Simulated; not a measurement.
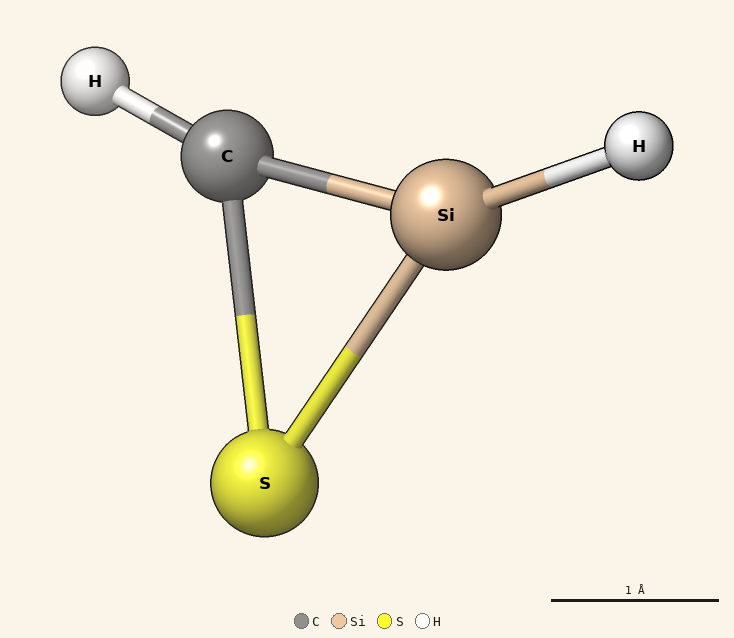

A ball-and-stick model of a molecule. Every bond is drawn as one stick, whatever its order.

Computed geometry: PBE0-D4/def2-TZVP optimisation. No frequency run is at hand to confirm it as a minimum.

What is the molecular formula?

Answer. CH2SSi, 5 atoms: 1 carbon, 2 hydrogen, 1 sulfur and 1 silicon.

How many sets of symmetry-equivalent atoms are there?

Answer. 5: 1 C, 1 Si, 1 S, 1 H, 1 H.

Name functional groups in it.

Answer. Among them: Si–H bond.

Count the bonded pairs by element.

Answer. 1 C–Si, 1 S–Si, 1 C–S, 1 C–H, 1 Si–H.

More results for the same structure follow; atom numbers are the same in all pictures, views and colours differ.

### Electronic properties

No frequency run is at hand to confirm it as a minimum. Properties computed with RKS PBE0-D4/def2-TZVPP.

Estimate the HOMO–LUMO gap.

Answer. 3.51 eV.

Give the HOMO energy (Kohn–Sham orbital) at this level.

Answer. −5.22 eV.

### Charges

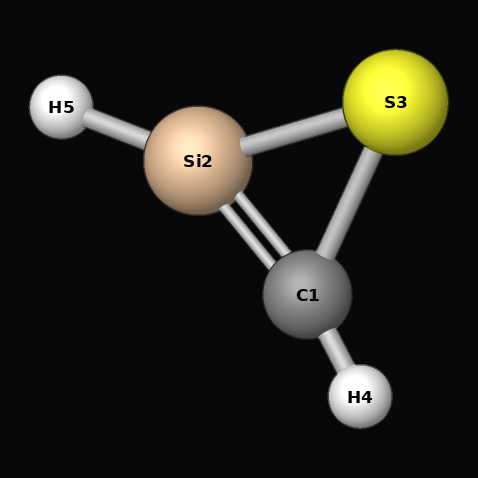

The questions are on Mulliken charges. No frequency run is at hand to confirm it as a minimum. Method: RKS PBE0-D4/def2-TZVP.

Give the Mulliken charges atom by atom.

```tsv
atom	value (e)
C1	−0.24
Si2	0.21
S3	−0.21
H4	0.18
H5	0.06
```

### Dipole moment

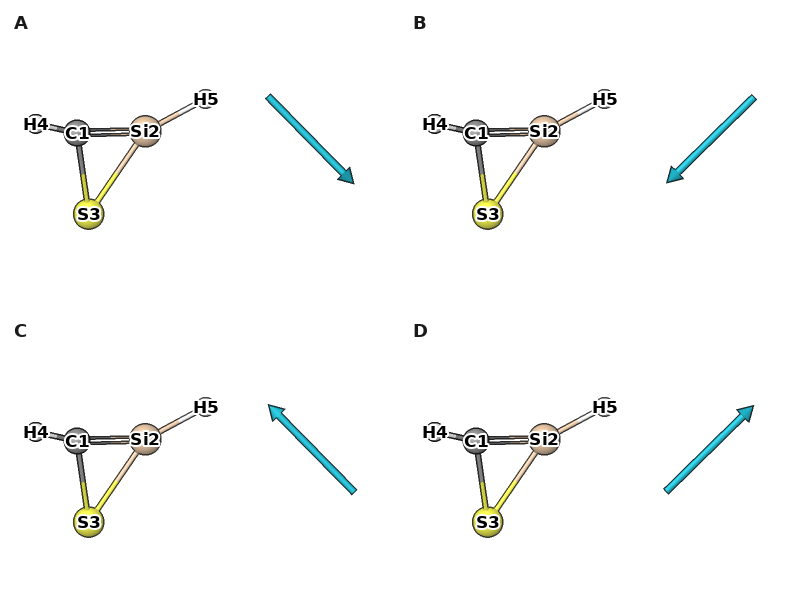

The same molecule four times, each with an arrow. No frequency run is at hand to confirm it as a minimum. Level of theory: RKS PBE0-D4/def2-TZVP.

Which arrow points along the dipole moment, from the negative to the positive end?

Answer. D. The dipole moment is 2.78 D; it points from the side of S3 to the side of H5 (the outermost atoms at the two ends).

Mulliken values depend strongly on the basis set and can even reverse the polarity of a bond.

Wall time of the runs with 5 atoms in the input: PBE0-D4/def2-TZVPP, 2.7 s; PBE0-D4/def2-TZVP relaxation, 53 s. They ran on 2 threads of Arm Neoverse N1. Launch command: `dft run in.yaml --threads 2 --pin off --events-out ev --progress --plain --max-ram 4352MiB`. Each time covers all that its run computed. The hosts were shared, so the times are rough. The program was a development build.
